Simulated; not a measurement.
Run report: NiO₂, geometry relaxation (part 1 of 2)

- system: NiO₂ (P-3m1, 3 atoms in the cell)
- method: DFT PBE+U, scalar-relativistic, plane waves, PAW, Ueff = 6.2 eV on Ni d, spin-polarised

The structure was built on a prototype by a generator; it need not be a known phase. It belongs to a series of runs on one base structure; here: volume 11.876 Å³/atom.

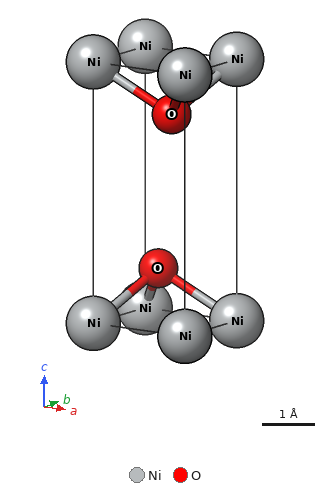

**Figure 1.** The starting structure (ball-and-stick view of the cell of the calculation, seen slightly off an axis). An atom can appear more than once, as a periodic image.

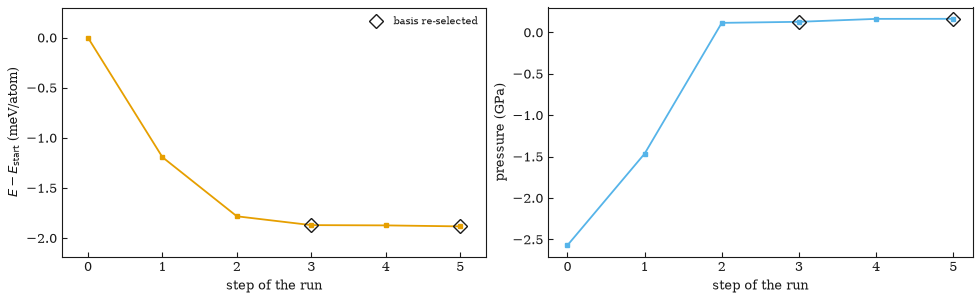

**Figure 2.** Progress of the relaxation, step by step (the first geometry is step 0 here and step 1 in the log).

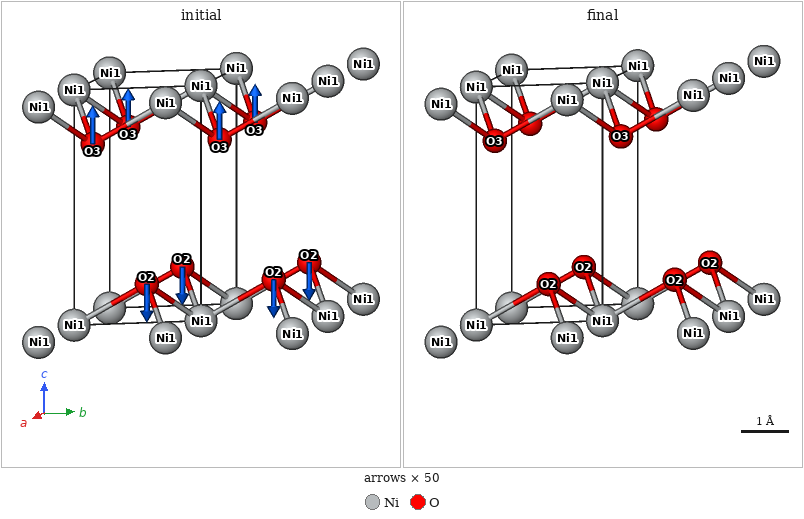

**Figure 3.** Before (left) and after (right) the relaxation, at one scale (ball-and-stick view of the cell of the calculation, repeated 2 × 2 × 1, seen slightly off an axis). The blue arrows give the displacements (without the part carried along by the change of the cell), magnified 50 times. The largest moves relative to the cell, 0.017 Å, are those of O2 and O3. Ni stays in place. The drawn cell changes at constant volume: a = b 2.831 → 2.814 Å (−0.6 %), c 5.133 → 5.194 Å (+1.2 %). Distances before and after: Ni1–O2 1.896 → 1.885 Å. The space group stays P-3m1 (No. 164). The energy falls by 1.9 meV per atom in 3 geometry steps. The largest force component goes from 0.22 to 0.00054 eV/Å. Pressure: −2.57 GPa at the start and 0.16 GPa at the end. 1 further SCF at an unchanged geometry re-selected the plane-wave basis for the new cell. The energy change given includes the shifts at the re-selections in mid-walk, which come without any move. A last SCF at the same geometry on a re-selected plane-wave basis shifts the energy by next to nothing (0.0 meV per atom). (Atoms are counted from 1 in the order of the input.)

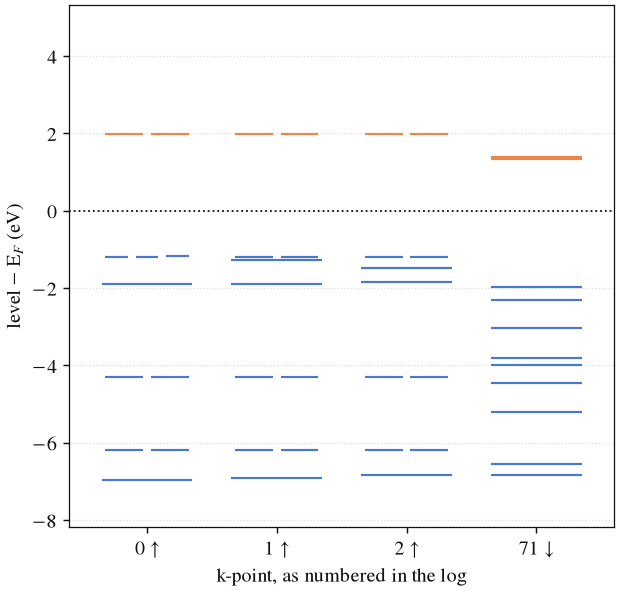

**Figure 4.** Kohn–Sham levels near the Fermi level (dotted) at the few k-points that the log prints; levels within 0.02 eV of each other stand side by side. Among these points the highest filled and lowest empty levels are 2.50 eV apart; the gap on the full mesh, 1.63 eV, has an edge at a point that isn't printed.

The input that produced these results follows, with the program's output.

**The input**
```yaml
crystal:
  lattice:
    - [2.8309504864, 0.0, 0.0]
    - [-1.4154752432, 2.4516750381, 0.0]
    - [0.0, 0.0, 5.133327809]
  atoms:
    - { symbol: Ni, position: [0.0, 0.0, 0.0], spin: 0.05 }
    - { symbol: O, position: [0.3333333333, 0.6666666667, 0.1872717716] }
    - { symbol: O, position: [0.6666666667, 0.3333333333, 0.8127282284] }
basis:
  ecutwfc: 420
  ecutrho_ratio: 4
kpoints:
  mp_grid: { grid: [10, 10, 6] }
hamiltonian:
  xc: pbe
  hubbard:
    sites:
      - { species: Ni, l: d, u_eff: 6.2, starting_ns: start.occupation_matrices }
    ns_hold: { iters: 6 }
scf:
  occupations: { method: gaussian, width: 0.05 }
  lower_state_search: "off"
output:
  forces: true
  stress: true
  eigenvalues: true
  populations: true
magnetization:
  spin_polarized: true
relax:
  f_tol: 0.01
  max_steps: 40
  cell: { stress_tol: 0.1, fix: [volume] }
```

Launch command:
```bash
dft run input.yaml --threads 2 --pin off --max-ram 2662MiB --backend cpu --events-out ev --progress --plain --runs-dir out
```

**Output**
```
Ni: projections on atomic orbitals take those of the free atom [Ne] 3s2 3p6 3d8 4s2, of charge +0.00 (hamiltonian.pseudopotentials.projection_atoms); the dataset's partial waves leave at most 1.6e-6 of an orbital's norm unspanned inside its sphere
O: projections on atomic orbitals take those of the free atom [He] 2s2 2p4, of charge +0.00 (hamiltonian.pseudopotentials.projection_atoms); the dataset's partial waves leave at most 1.9e-8 of an orbital's norm unspanned inside its sphere
hamiltonian.hubbard.sites[].starting_ns: atoms 0 take their starting occupation matrices from start.occupation_matrices, whose run converged (SHA-256 )
Engine: dft, aarch64-unknown-linux-gnu
Pseudopotentials: kind: paw
Pseudopotential: Ni, paw, valence charge 18, recommended cutoff 420 eV (normal), Ni.paw
Pseudopotential: O, paw, valence charge 6, recommended cutoff 420 eV (normal), O.paw
Functional definition: PBE
  parameter kappa = 0.804
  parameter beta = 0.06672455060314922
  exchange = pbe_x(kappa = kappa, mu = beta*pi^2/3)
  correlation = pbe_c(beta = beta)
Crystal: 3 atoms, lattice volume = 35.628 Å³
Basis set: ecut = 420 eV, 701 PW (Γ), exchange–correlation on 40×40×72 points (8 copies of the dense FFT grid, shifted against one another)
Bands: 20, of which v1, the nominal top of the filled ones, is band 15 counted from 1 (14 counted from 0)
Symmetry: 12 space group operations
Space group: P-3m1 (ITA 164), of the structure as read, at distance tolerance 3.3e-5 Å
Magnetic group: BNS 164.85 (UNI 1315), of the structure as read, at distance tolerance 3.3e-5 Å
k-points: 72 of 600
Non-local potential: Ni, projectors of the file, l = 0: 3, l = 1: 2, l = 2: 3, l = 3: 1
Non-local potential: O, projectors of the file, l = 0: 2, l = 1: 2, l = 2: 1
PAW form: soft (Blöchl's): semilocal exchange-correlation on the pseudo side does not see the compensation charge
PAW one-centre angular grid: Ni, 590 points (default); XC on 64 Gauss nodes
PAW one-centre angular grid: O, 110 points (default); XC on 64 Gauss nodes
Initial density: superposition of atomic densities (chi_scale 0.1, normalization cell, long waves kept (reshape's long-wave potential 0.29 eV rms))
Starting moments: Σ|m| = 0.05 μB on 1 of 3 sites
Initial wavefunctions: pseudopotential atomic-orbital guess
Functional: x = pbe(κ = 0.804, μ = 0.2195149727645171), c = pbe(β = 0.06672455060314922)
SCF iter   1: F=—  HF=-6973.761471 eV  |F-HF|=—  |Δ(HF+E_count)|=         —  Δρ=1.86e-1 (↑1.80e-1 ↓1.86e-1)  dr2=4.06e1  dr2_m=3.76e-3  M=0.003 μB ∫|m|=0.008 μB  β_m=0.30  ethr=3.10e-3  ⟨swp⟩=6.0  Hψ=12934  notcnv=0
preconditioner: auto → none  [metal: Δε(μ)=0.053 eV  Ē_g=15.720 eV  σ=0.050 eV  W_gap=0.46  n_scr=10 (ndim 8)  ℏωp=29.2 eV  f_vac=0.232  D(μ)=1.03/eV (n_scr^D=2)  sad-step TF]
SCF iter   2: F=—  HF=-6969.516457 eV  |F-HF|=—  |Δ(HF+E_count)|=    4.25e0  Δρ=9.40e-2 (↑9.40e-2 ↓9.08e-2)  dr2=4.95e0  dr2_m=1.81e-3  M=0.000 μB ∫|m|=0.012 μB  β_m=0.30  ethr=3.10e-3  ⟨swp⟩=4.0  Hψ=8130  notcnv=0  defer=122
SCF iter   3: F=—  HF=-6968.566018 eV  |F-HF|=—  |Δ(HF+E_count)|=   9.50e-1  Δρ=3.00e-2 (↑3.00e-2 ↓2.98e-2)  dr2=3.88e-1  dr2_m=9.29e-4  M=0.000 μB ∫|m|=0.011 μB  β_m=0.30  ethr=3.10e-3  ⟨swp⟩=3.0  Hψ=6912  notcnv=0  defer=144
SCF iter   4: F=—  HF=-6968.498077 eV  |F-HF|=—  |Δ(HF+E_count)|=   6.79e-2  Δρ=1.48e-2 (↑1.48e-2 ↓1.33e-2)  dr2=1.18e-1  dr2_m=5.11e-4  M=0.000 μB ∫|m|=0.010 μB  β_m=0.30  ethr=1.29e-3  ⟨swp⟩=2.5  Hψ=5955  notcnv=0  defer=144
SCF iter   5: F=—  HF=-6968.518252 eV  |F-HF|=—  |Δ(HF+E_count)|=   2.02e-2  Δρ=5.90e-3 (↑5.90e-3 ↓5.21e-3)  dr2=9.45e-3  dr2_m=2.90e-4  M=0.000 μB ∫|m|=0.008 μB  β_m=0.30  ethr=3.94e-4  ⟨swp⟩=2.1  Hψ=3441  notcnv=0  defer=144
SCF iter   6: F=—  HF=-6968.528716 eV  |F-HF|=—  |Δ(HF+E_count)|=   1.05e-2  Δρ=3.58e-3 (↑3.58e-3 ↓2.37e-3)  dr2=7.61e-3  dr2_m=1.69e-4  M=0.000 μB ∫|m|=0.007 μB  β_m=0.30  ethr=3.15e-5  ⟨swp⟩=2.1  Hψ=4618  notcnv=0  defer=144
SCF iter   7: F=—  HF=-6968.528187 eV  |F-HF|=—  |Δ(HF+E_count)|=   5.29e-4  Δρ=2.01e-3 (↑9.77e-4 ↓2.01e-3)  dr2=2.09e-3  dr2_m=1.00e-4  M=0.000 μB ∫|m|=0.006 μB  β_m=0.30  ethr=2.54e-5  ⟨swp⟩=2.9  Hψ=4325  notcnv=0  defer=144
Mixer restart at iter 7: flushing history
spin-set hold released at iteration 7 (site moments contracting): the magnetisation degrees of freedom join the quasi-Newton model from the next iteration; the mixer history was flushed
SCF iter   8: F=—  HF=-6968.528547 eV  |F-HF|=—  |Δ(HF+E_count)|=         —  Δρ=2.32e-3 (↑2.32e-3 ↓1.63e-3)  dr2=4.28e-3  dr2_m=5.08e-5  M=0.000 μB ∫|m|=0.006 μB  β_m=0.30  ethr=6.95e-6  ⟨swp⟩=2.0  Hψ=4324  notcnv=0  defer=144
SCF iter   9: F=—  HF=-6968.529563 eV  |F-HF|=—  |Δ(HF+E_count)|=   1.02e-3  Δρ=3.97e-3 (↑3.46e-3 ↓3.97e-3)  dr2=1.50e-2  dr2_m=2.52e-5  M=0.000 μB ∫|m|=0.006 μB  β_m=0.19  ethr=6.95e-6  ⟨swp⟩=2.0  Hψ=5239  notcnv=0  defer=144  recentre
SCF iter  10: F=—  HF=-6968.528080 eV  |F-HF|=—  |Δ(HF+E_count)|=   1.48e-3  Δρ=3.81e-4 (↑3.03e-4 ↓3.81e-4)  dr2=1.73e-5  dr2_m=2.77e-5  M=0.000 μB ∫|m|=0.006 μB  β_m=0.55  ethr=6.95e-6  ⟨swp⟩=2.0  Hψ=5057  notcnv=0  defer=144
SCF iter  11: F=—  HF=-6968.528124 eV  |F-HF|=—  |Δ(HF+E_count)|=   4.36e-5  Δρ=1.49e-4 (↑1.05e-4 ↓1.49e-4)  dr2=1.34e-5  dr2_m=1.71e-7  M=0.000 μB ∫|m|=0.006 μB  β_m=0.52  ethr=5.77e-8  ⟨swp⟩=2.0  Hψ=4967  notcnv=0  defer=144
SCF iter  12: F=—  HF=-6968.528123 eV  |F-HF|=—  |Δ(HF+E_count)|=   1.20e-6  Δρ=2.49e-5 (↑2.49e-5 ↓1.56e-5)  dr2=2.29e-7  dr2_m=2.27e-8  M=0.000 μB ∫|m|=0.006 μB  β_m=0.58  ethr=4.48e-8  ⟨swp⟩=2.8  Hψ=4346  notcnv=0  defer=144
iter 13 did not close the SCF: its close was put off for a magnetic moment that had not settled (scf_convergence_deferred on its scf_iter line)
SCF iter  13: F=-6968.528123 eV  HF=-6968.528123 eV  |F-HF|=5.29e-8  |Δ(HF+E_count)|=   1.69e-8  Δρ=1.69e-5 (↑1.69e-5 ↓5.56e-6)  dr2=8.84e-8  dr2_m=1.72e-8  M=0.000 μB ∫|m|=0.006 μB  β_m=0.79  ethr=3.33e-10  ⟨swp⟩=10.3  Hψ=13125  notcnv=0
iter 14 did not close the SCF: its close was put off for a magnetic moment that had not settled (scf_convergence_deferred on its scf_iter line)
SCF iter  14: F=-6968.528123 eV  HF=-6968.528123 eV  |F-HF|=8.91e-9  |Δ(HF+E_count)|=   2.16e-8  Δρ=1.27e-5 (↑1.27e-5 ↓3.64e-6)  dr2=2.34e-8  dr2_m=2.17e-8  M=0.000 μB ∫|m|=0.007 μB  β_m=0.89  ethr=2.95e-10  ⟨swp⟩=2.6  Hψ=8589  notcnv=0
iter 15 did not close the SCF: its close was put off for a magnetic moment that had not settled (scf_convergence_deferred on its scf_iter line)
SCF iter  15: F=-6968.528123 eV  HF=-6968.528123 eV  |F-HF|=2.54e-8  |Δ(HF+E_count)|=   1.29e-7  Δρ=1.63e-5 (↑1.63e-5 ↓3.11e-6)  dr2=5.15e-8  dr2_m=3.01e-8  M=0.000 μB ∫|m|=0.007 μB  β_m=0.95  ethr=7.79e-11  ⟨swp⟩=2.2  Hψ=10330  notcnv=0
SCF iter  16: F=—  HF=-6968.528123 eV  |F-HF|=—  |Δ(HF+E_count)|=   2.58e-7  Δρ=2.42e-5 (↑2.42e-5 ↓1.36e-6)  dr2=1.63e-7  dr2_m=4.85e-8  M=0.000 μB ∫|m|=0.009 μB  β_m=0.97  ethr=7.79e-11  ⟨swp⟩=2.7  Hψ=5379  notcnv=0  recentre
iter 17 did not close the SCF: its close was put off for a magnetic moment that had not settled (scf_convergence_deferred on its scf_iter line)
SCF iter  17: F=-6968.528123 eV  HF=-6968.528123 eV  |F-HF|=3.85e-8  |Δ(HF+E_count)|=   9.57e-8  Δρ=1.89e-5 (↑1.89e-5 ↓3.02e-6)  dr2=6.69e-8  dr2_m=3.81e-8  M=0.000 μB ∫|m|=0.008 μB  β_m=0.86  ethr=7.79e-11  ⟨swp⟩=2.2  Hψ=9811  notcnv=0
iter 18 did not close the SCF: its close was put off for a magnetic moment that had not settled (scf_convergence_deferred on its scf_iter line)
SCF iter  18: F=-6968.528123 eV  HF=-6968.528123 eV  |F-HF|=1.08e-8  |Δ(HF+E_count)|=   2.53e-7  Δρ=9.87e-6 (↑9.87e-6 ↓6.49e-6)  dr2=3.70e-9  dr2_m=2.14e-8  M=0.000 μB ∫|m|=0.007 μB  β_m=0.17  ethr=7.79e-11  ⟨swp⟩=2.6  Hψ=10962  notcnv=0
iter 19 did not close the SCF: its close was put off for a magnetic moment that had not settled (scf_convergence_deferred on its scf_iter line)
SCF iter  19: F=-6968.528123 eV  HF=-6968.528122 eV  |F-HF|=1.07e-8  |Δ(HF+E_count)|=   1.24e-7  Δρ=6.92e-6 (↑6.92e-6 ↓6.18e-6)  dr2=1.57e-9  dr2_m=1.29e-8  M=0.000 μB ∫|m|=0.006 μB  β_m=0.74  ethr=1.23e-11  ⟨swp⟩=2.0  Hψ=9547  notcnv=0
iter 20 did not close the SCF: its close was put off for a magnetic moment that had not settled (scf_convergence_deferred on its scf_iter line)
SCF iter  20: F=-6968.528122 eV  HF=-6968.528122 eV  |F-HF|=1.24e-9  |Δ(HF+E_count)|=   2.74e-7  Δρ=4.21e-6 (↑4.21e-6 ↓2.44e-6)  dr2=1.37e-9  dr2_m=3.19e-9  M=0.000 μB ∫|m|=0.003 μB  β_m=1.00  ethr=5.23e-12  ⟨swp⟩=2.3  Hψ=12675  notcnv=0
iter 21 did not close the SCF: its close was put off for a magnetic moment that had not settled (scf_convergence_deferred on its scf_iter line)
SCF iter  21: F=-6968.528122 eV  HF=-6968.528122 eV  |F-HF|=3.82e-10  |Δ(HF+E_count)|=   6.38e-8  Δρ=1.21e-6 (↑1.21e-6 ↓4.18e-7)  dr2=5.74e-10  dr2_m=1.17e-10  M=0.000 μB ∫|m|=0.000 μB  β_m=1.00  ethr=4.56e-12  ⟨swp⟩=2.1  Hψ=12415  notcnv=0
SCF iter  22: F=-6968.528122 eV  HF=-6968.528122 eV  |F-HF|=2.73e-12  |Δ(HF+E_count)|=   1.11e-9  Δρ=1.10e-7 (↑1.10e-7 ↓5.44e-8)  dr2=1.96e-12  dr2_m=1.87e-12  M=0.000 μB ∫|m|=0.000 μB  ethr=1.91e-12  ⟨swp⟩=1.0  Hψ=9001  notcnv=0
WARN: the starting moments were not kept: the SCF closed with an absolute magnetisation of 4.8e-5 μB, where they sum to 0.05 μB in size (1 site). That is at most 0.1 of that sum. Measured as dr2_m measures the in/out step, that magnetisation stands 2.0e-9 eV from none, at or under the dr2_threshold of 1.0e-7 eV: it is no larger than a step whose dr2_m would equal this threshold. The system may hold no moment; this SCF shows only that its start led to no more than that. To try another start: raise the starting moments (crystal.atoms[].spin, magnetization.per_species, magnetization.initial_magnetization, or on a non-collinear deck that types none of these the spinor_matrix: blocks that start its atoms; where the total moment is fixed, keep their sum and leave initial_magnetization as it is; typed ones take the place of any that the run laid by itself, positive ones on a crystal's lanthanoids without a Hubbard term where scf.initial_density.shell_occupations: [] is typed) or, if the notice of its spin-set hold's release reads "site moments contracting" or "site moments show no strong build", lengthen the hold (scf.mixing.spin_hold: { on: { confirm: 4 } }). Each may lead to a state that holds a moment. A second SCF, from the converged charge density, with the starting moments and any scf.initial_density.shell_occupations laid on it anew, would have followed, and was not run: the deck does not ask for one (magnetization.retry_lost_moments is false, the default). To let it run, set magnetization.retry_lost_moments: true and run the deck again, where that key's refused combinations let it; where memory then withholds it, that run's warning says so.
The SCF converged. Along the directions that its mixing steps explored, a Ritz value of the dielectric operator 1 − χ₀K read negative at each of the last 4 readings (its real part and the size of its imaginary part sum to between -0.028 and -0.023).
SCF 1 converged in 22 iterations: F = -6968.528122 eV  dr2 = 1.96e-12
  greatest PAW one-centre occupation: 1.000 electrons in one spin orbital (limit 2), on the Ni atom at site 0 (counted from 0), in its partial waves of l = 0
relax step   1: F+E_penalty+E_count = -6968.52812215 eV  Δ(F+E_penalty+E_count) = +0.000e0 eV  max|allowed force component| = 2.245e-1 eV/Å  Δτ_max = 0.0000 Å  P = -2.570 GPa  Ω = 35.628 Å³  fix = [volume]  reactions: volume -2.570 GPa  (22 SCF iters, dr2 threshold 1.00e-7 eV, accepted)
Initial density: handed on by an earlier stage of this run
Starting moments: Σ|m| = 0.05 μB on 1 of 3 sites; this step starts from the density that it was given
Initial wavefunctions: those handed on with the density
iter 1 solved again at ethr=9.33e-6 eV; its pass at ethr=3.10e-3 eV (dr2=2.80e-3 eV) is discarded
```

Cost: the PBE+U fixed-volume relaxation behind this (3 atoms in its input) needed 30 s (wall time) on 2 threads of Arm Neoverse V2, with a peak memory of 0.4 GiB. The host was shared, and the program was a development build.
